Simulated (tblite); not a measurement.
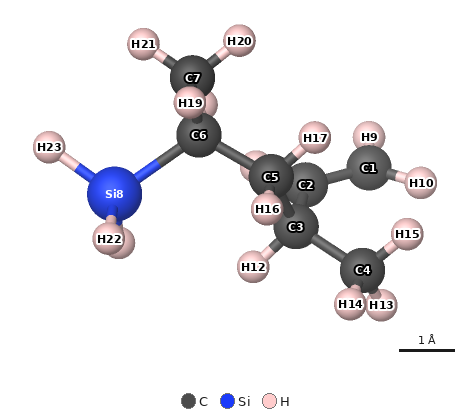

Fig. 1: The input geometry (ball-and-stick view, seen at an oblique angle; atoms are numbered from 1 in the order of the input).

# C7H16Si: geometry relaxation (part 1 of 2)

System: C7H16Si.
Method: GFN2-xTB geometry optimisation, gas phase (tblite 0.8.0).

### What the program printed
```
step      E/eV     max force
  0    -675.90415    2.025
  1    -675.94425    1.770
  2    -675.97335    0.269
  3    -675.98119    0.270
  4    -675.99258    0.245
  5    -675.99702    0.194
  6    -676.00234    0.123
  7    -676.00509    0.121
  8    -676.00788    0.113
  9    -676.00971    0.110
 10    -676.01144    0.097
 11    -676.01323    0.127
 12    -676.01519    0.140
 13    -676.01679    0.130
 14    -676.01781    0.078
 15    -676.01849    0.058
 16    -676.01909    0.056
 17    -676.01959    0.047
 18    -676.01994    0.036
 19    -676.01994    0.036
 20    -676.02009    0.034
 21    -676.02050    0.042
 22    -676.02062    0.051
 23    -676.02085    0.057
 24    -676.02121    0.032
 25    -676.02139    0.038
 26    -676.02166    0.040
 27    -676.02187    0.035
 28    -676.02208    0.034
 29    -676.02226    0.033
 30    -676.02246    0.039
 31    -676.02269    0.045
 32    -676.02296    0.040
 33    -676.02328    0.051
 34    -676.02365    0.053
 35    -676.02404    0.046
 36    -676.02446    0.046
 37    -676.02492    0.052
 38    -676.02543    0.052
 39    -676.02591    0.053
 40    -676.02626    0.037
 41    -676.02649    0.029
 42    -676.02667    0.029
 43    -676.02688    0.039
 44    -676.02714    0.053
 45    -676.02748    0.051
 46    -676.02788    0.049
 47    -676.02829    0.046
 48    -676.02864    0.037
 49    -676.02893    0.032
 50    -676.02917    0.038
 51    -676.02939    0.032
 52    -676.02960    0.032
 53    -676.02982    0.036
 54    -676.03007    0.042
 55    -676.03032    0.044
 56    -676.03056    0.034
 57    -676.03079    0.037
 58    -676.03104    0.037
 59    -676.03131    0.043
 60    -676.03159    0.037
 61    -676.03186    0.032
 62    -676.03214    0.043
 63    -676.03244    0.042
 64    -676.03272    0.033
 65    -676.03294    0.031
 66    -676.03315    0.033
 67    -676.03340    0.044
 68    -676.03373    0.050
 69    -676.03409    0.037
 70    -676.03434    0.058
 71    -676.03460    0.034
 72    -676.03477    0.023
 73    -676.03491    0.020
 74    -676.03502    0.022
 75    -676.03513    0.023
 76    -676.03523    0.020
 77    -676.03531    0.018
 78    -676.03538    0.015
 79    -676.03544    0.014
 80    -676.03551    0.013
 81    -676.03556    0.013
 82    -676.03560    0.013
 83    -676.03563    0.012
 84    -676.03566    0.012
 85    -676.03571    0.011
 86    -676.03574    0.012
 87    -676.03576    0.011
 88    -676.03578    0.009
 89    -676.03580    0.010
 90    -676.03582    0.012
 91    -676.03585    0.010
 92    -676.03587    0.010
 93    -676.03590    0.011
 94    -676.03595    0.014
 95    -676.03600    0.014
 96    -676.03605    0.014
 97    -676.03609    0.015
 98    -676.03613    0.014
 99    -676.03618    0.015
100    -676.03621    0.011
101    -676.03623    0.009
102    -676.03624    0.006
103    -676.03625    0.007
104    -676.03626    0.006
105    -676.03627    0.008
106    -676.03627    0.006
107    -676.03628    0.007
108    -676.03629    0.009
109    -676.03631    0.010
110    -676.03632    0.007
111    -676.03633    0.005
112    -676.03634    0.007
113    -676.03634    0.007
114    -676.03635    0.006
115    -676.03636    0.006
116    -676.03637    0.005
117    -676.03638    0.007
118    -676.03639    0.007
119    -676.03639    0.007
120    -676.03640    0.005
121    -676.03641    0.004
122    -676.03641    0.005
123    -676.03642    0.005
124    -676.03642    0.006
125    -676.03643    0.006
126    -676.03644    0.009
127    -676.03646    0.011
128    -676.03649    0.010
129    -676.03651    0.012
130    -676.03654    0.010
131    -676.03655    0.008
132    -676.03657    0.010
133    -676.03659    0.010
134    -676.03660    0.008
135    -676.03661    0.006
136    -676.03662    0.006
137    -676.03663    0.007
138    -676.03664    0.005
139    -676.03664    0.005
140    -676.03665    0.005
141    -676.03665    0.006
142    -676.03666    0.007
143    -676.03666    0.005
144    -676.03666    0.004
```

### Trajectory as extended XYZ (Å, eV, eV/Å), 12 frames, from step=0 to step=144
```
24
Properties=species:S:1:pos:R:3:forces:R:3 step=0 energy=-675.90415
C     2.9782    0.5448    0.7765   -1.7930   0.5210  -0.5280
C     1.7400    0.8323    0.3018    1.8040  -0.4880   0.7810
C     0.9697    0.0605   -0.7322   -0.5080   0.1330  -0.2200
C     1.8107   -0.8964   -1.5794    0.0850  -0.5240   0.4500
C    -0.2269   -0.7155   -0.1037    0.0240   0.3040   0.0310
C    -1.2935    0.1228    0.6476    0.3360  -0.2590   0.1000
C    -2.2058   -0.8324    1.4288   -0.1020   0.0160   0.4500
Si   -2.2968    1.3177   -0.4421   -0.4170  -0.0240  -0.3030
H     3.4366    1.1800    1.5286   -0.1020  -0.2290  -0.2440
H     3.5386   -0.3101    0.4445    0.0220   0.0370  -0.0050
H     1.2497    1.7123    0.7093   -0.0510  -0.1640  -0.1730
H     0.5688    0.8049   -1.4400   -0.1330  -0.0330   0.1840
H     2.6556   -0.3859   -2.0215    0.1180   0.1440  -0.0460
H     1.2183   -1.3383   -2.3834   -0.0130   0.1430   0.1440
H     2.1946   -1.7229   -0.9639   -0.1060   0.2330  -0.1700
H    -0.7306   -1.2856   -0.8914    0.0470   0.1290  -0.0390
H     0.1908   -1.4567    0.5847    0.0290   0.0780   0.0940
H    -0.7864    0.7444    1.3954    0.1220  -0.1170   0.0040
H    -2.7554   -1.5030    0.7667    0.0950   0.0920   0.0050
H    -1.6165   -1.4531    2.1280   -0.2080   0.2400  -0.3240
H    -2.9449   -0.2791    2.0358    0.3390  -0.1810  -0.3300
H    -2.9861    0.5447   -1.5153    0.1850   0.2310   0.3110
H    -3.3107    2.0207    0.3953    0.3190  -0.2230  -0.2390
H    -1.4096    2.3137   -1.0627   -0.0930  -0.0580   0.0690
24
Properties=species:S:1:pos:R:3:forces:R:3 step=13 energy=-676.01679
C     2.9327    0.5307    0.7553   -0.0520   0.0120   0.0020
C     1.7278    0.8229    0.3020   -0.0380  -0.0130   0.0000
C     0.9419    0.0707   -0.7330   -0.0460  -0.0200  -0.0520
C     1.7989   -0.8900   -1.5536    0.0250  -0.0270   0.0190
C    -0.2171   -0.7126   -0.0921   -0.0050   0.0120  -0.0080
C    -1.2541    0.1262    0.6619    0.0400  -0.0010  -0.0160
C    -2.1861   -0.8186    1.4206   -0.0170   0.0190  -0.0070
Si   -2.2744    1.3007   -0.4561    0.1030  -0.0290   0.0730
H     3.4060    1.1436    1.5033    0.0320  -0.0060   0.0270
H     3.5009   -0.3157    0.4127    0.0040  -0.0100  -0.0210
H     1.2150    1.6913    0.6946    0.0050   0.0400   0.0170
H     0.5120    0.8134   -1.4155   -0.0190   0.0100  -0.0160
H     2.6484   -0.3674   -1.9857    0.0000  -0.0030  -0.0390
H     1.2085   -1.3281   -2.3565    0.0300   0.0350   0.0070
H     2.1702   -1.6987   -0.9286    0.0050  -0.0210  -0.0030
H    -0.7258   -1.2723   -0.8832    0.0060  -0.0070   0.0280
H     0.2145   -1.4464    0.5985   -0.0040   0.0330  -0.0070
H    -0.7236    0.7197    1.4148   -0.0220   0.0200  -0.0290
H    -2.7191   -1.4683    0.7304   -0.0300  -0.0240  -0.0210
H    -1.6219   -1.4492    2.1079   -0.0050   0.0090   0.0040
H    -2.9183   -0.2582    1.9961   -0.0320  -0.0020   0.0290
H    -2.9620    0.5343   -1.4988    0.0470  -0.0140   0.0050
H    -3.2709    1.9728    0.3808   -0.0020   0.0060   0.0050
H    -1.4154    2.3190   -1.0684   -0.0250  -0.0200   0.0030
24
Properties=species:S:1:pos:R:3:forces:R:3 step=26 energy=-676.02166
C     2.9184    0.5293    0.7524   -0.0270   0.0070  -0.0020
C     1.7163    0.8294    0.2957    0.0230   0.0060   0.0020
C     0.9369    0.0724   -0.7414   -0.0040   0.0080   0.0050
C     1.8020   -0.8880   -1.5563   -0.0060   0.0080   0.0000
C    -0.2133   -0.7118   -0.0874   -0.0080  -0.0080   0.0060
C    -1.2483    0.1244    0.6695   -0.0100   0.0130   0.0040
C    -2.1923   -0.8169    1.4211    0.0000   0.0020  -0.0060
Si   -2.2574    1.3005   -0.4480    0.0010   0.0090  -0.0020
H     3.3969    1.1305    1.5079    0.0030  -0.0070  -0.0040
H     3.4822   -0.3174    0.4000   -0.0080   0.0100   0.0120
H     1.2055    1.7001    0.6880    0.0060   0.0050   0.0010
H     0.5016    0.8094   -1.4269   -0.0070  -0.0070  -0.0100
H     2.6519   -0.3652   -1.9889   -0.0120   0.0040  -0.0130
H     1.2138   -1.3219   -2.3620    0.0140  -0.0020  -0.0120
H     2.1731   -1.6988   -0.9337   -0.0150   0.0010   0.0010
H    -0.7253   -1.2794   -0.8691   -0.0070  -0.0310   0.0040
H     0.2275   -1.4348    0.6067    0.0140  -0.0160   0.0030
H    -0.7204    0.7166    1.4238    0.0000   0.0040   0.0090
H    -2.7272   -1.4639    0.7279    0.0030   0.0070  -0.0100
H    -1.6342   -1.4516    2.1098   -0.0070   0.0020   0.0020
H    -2.9266   -0.2565    1.9963    0.0100   0.0010  -0.0010
H    -2.9201    0.5167   -1.4959    0.0260   0.0210   0.0220
H    -3.2621    1.9713    0.3837    0.0160  -0.0200  -0.0270
H    -1.4108    2.3254   -1.0657   -0.0070  -0.0160   0.0170
24
Properties=species:S:1:pos:R:3:forces:R:3 step=39 energy=-676.02591
C     2.8904    0.5322    0.7505    0.0100  -0.0090   0.0070
C     1.7009    0.8425    0.2705   -0.0140   0.0240  -0.0230
C     0.9202    0.0690   -0.7546   -0.0120  -0.0180   0.0260
C     1.7925   -0.8793   -1.5772   -0.0160   0.0130   0.0120
C    -0.1998   -0.7273   -0.0610   -0.0130   0.0020  -0.0040
C    -1.2330    0.1174    0.6923    0.0080  -0.0250   0.0000
C    -2.2018   -0.8151    1.4229    0.0040   0.0030  -0.0040
Si   -2.2157    1.3039   -0.4404    0.0300  -0.0340   0.0270
H     3.3671    1.1346    1.5059    0.0040   0.0110  -0.0100
H     3.4455   -0.3278    0.4190    0.0060  -0.0130   0.0070
H     1.1981    1.7257    0.6436   -0.0130   0.0150  -0.0090
H     0.4550    0.7898   -1.4390    0.0290  -0.0280   0.0260
H     2.6394   -0.3437   -2.0010   -0.0100  -0.0170  -0.0020
H     1.2130   -1.3090   -2.3920    0.0040   0.0010   0.0200
H     2.1655   -1.6932   -0.9588   -0.0050   0.0130  -0.0270
H    -0.7211   -1.3240   -0.8153    0.0170   0.0010  -0.0080
H     0.2706   -1.4277    0.6393   -0.0260   0.0320  -0.0080
H    -0.7054    0.6969    1.4574   -0.0170   0.0020  -0.0180
H    -2.7407   -1.4421    0.7142    0.0020   0.0040   0.0040
H    -1.6671   -1.4697    2.1118    0.0030   0.0130  -0.0130
H    -2.9315   -0.2456    1.9950    0.0060  -0.0080   0.0020
H    -2.8296    0.5152   -1.5110    0.0060   0.0120  -0.0260
H    -3.2623    1.9523    0.3520   -0.0010  -0.0010   0.0120
H    -1.3620    2.3448   -1.0167   -0.0010   0.0080   0.0100
24
Properties=species:S:1:pos:R:3:forces:R:3 step=52 energy=-676.02960
C     2.8660    0.5440    0.7539    0.0050  -0.0070  -0.0140
C     1.6889    0.8616    0.2486    0.0090   0.0000   0.0170
C     0.9069    0.0588   -0.7519    0.0080   0.0050  -0.0070
C     1.7769   -0.8772   -1.5886    0.0080  -0.0080  -0.0090
C    -0.1907   -0.7459   -0.0376    0.0000   0.0000  -0.0070
C    -1.2263    0.1033    0.7020   -0.0060   0.0050   0.0010
C    -2.2091   -0.8194    1.4224   -0.0070  -0.0120   0.0090
Si   -2.1775    1.3050   -0.4378   -0.0050   0.0110  -0.0020
H     3.3577    1.1661    1.4833   -0.0140   0.0040  -0.0030
H     3.3966   -0.3450    0.4617    0.0270  -0.0170   0.0060
H     1.1984    1.7682    0.5792   -0.0060   0.0220  -0.0080
H     0.4213    0.7639   -1.4361   -0.0080   0.0030  -0.0030
H     2.6139   -0.3332   -2.0198    0.0130  -0.0040   0.0000
H     1.1887   -1.3008   -2.3994   -0.0050  -0.0190  -0.0040
H     2.1633   -1.6970   -0.9882    0.0060   0.0030   0.0160
H    -0.7027   -1.3665   -0.7781   -0.0200   0.0070  -0.0110
H     0.2902   -1.4236    0.6759    0.0160   0.0060   0.0000
H    -0.7017    0.6810    1.4700    0.0000   0.0020   0.0070
H    -2.7577   -1.4307    0.7084   -0.0100  -0.0060  -0.0080
H    -1.6838   -1.4884    2.1032    0.0160  -0.0130   0.0100
H    -2.9284   -0.2458    2.0024   -0.0110   0.0070   0.0020
H    -2.7290    0.5495   -1.5670    0.0050   0.0240   0.0150
H    -3.2590    1.9140    0.3413   -0.0010  -0.0120  -0.0240
H    -1.3147    2.3781   -0.9403   -0.0180   0.0000   0.0170
24
Properties=species:S:1:pos:R:3:forces:R:3 step=65 energy=-676.03294
C     2.8517    0.5511    0.7519    0.0010   0.0140  -0.0100
C     1.6905    0.8747    0.2137   -0.0270   0.0010   0.0000
C     0.8983    0.0532   -0.7641   -0.0130  -0.0100   0.0030
C     1.7676   -0.8899   -1.5939    0.0090  -0.0020   0.0030
C    -0.1867   -0.7511   -0.0287   -0.0110  -0.0020   0.0100
C    -1.2252    0.0947    0.7140   -0.0040  -0.0070   0.0010
C    -2.2143   -0.8320    1.4246    0.0080   0.0060  -0.0040
Si   -2.1565    1.3185   -0.4229    0.0090  -0.0070   0.0210
H     3.3409    1.2020    1.4574    0.0090  -0.0120   0.0100
H     3.3727   -0.3611    0.5164   -0.0180   0.0030  -0.0070
H     1.2216    1.8094    0.4952   -0.0060   0.0080   0.0080
H     0.3987    0.7454   -1.4521    0.0030  -0.0030  -0.0040
H     2.5947   -0.3445   -2.0417    0.0180  -0.0080  -0.0080
H     1.1778   -1.3371   -2.3913    0.0000  -0.0090   0.0130
H     2.1688   -1.6909   -0.9782    0.0070  -0.0080  -0.0020
H    -0.6999   -1.3840   -0.7588   -0.0170   0.0210   0.0050
H     0.3072   -1.4165    0.6874    0.0090   0.0010  -0.0040
H    -0.7023    0.6618    1.4927    0.0030   0.0070  -0.0300
H    -2.7715   -1.4301    0.7051    0.0080   0.0130   0.0050
H    -1.6916   -1.5141    2.0961    0.0050   0.0060  -0.0180
H    -2.9260   -0.2594    2.0162    0.0010  -0.0050  -0.0200
H    -2.6326    0.6201   -1.6198    0.0120  -0.0140   0.0100
H    -3.2994    1.8647    0.3108   -0.0120  -0.0060   0.0110
H    -1.2963    2.4348   -0.8225    0.0040   0.0120   0.0080
```

Time and hardware: the GFN2-xTB geometry optimisation behind this (24 atoms in its input) took 1.2 s of wall time on one thread of Arm Neoverse V1. The host was shared, so the time is rough.
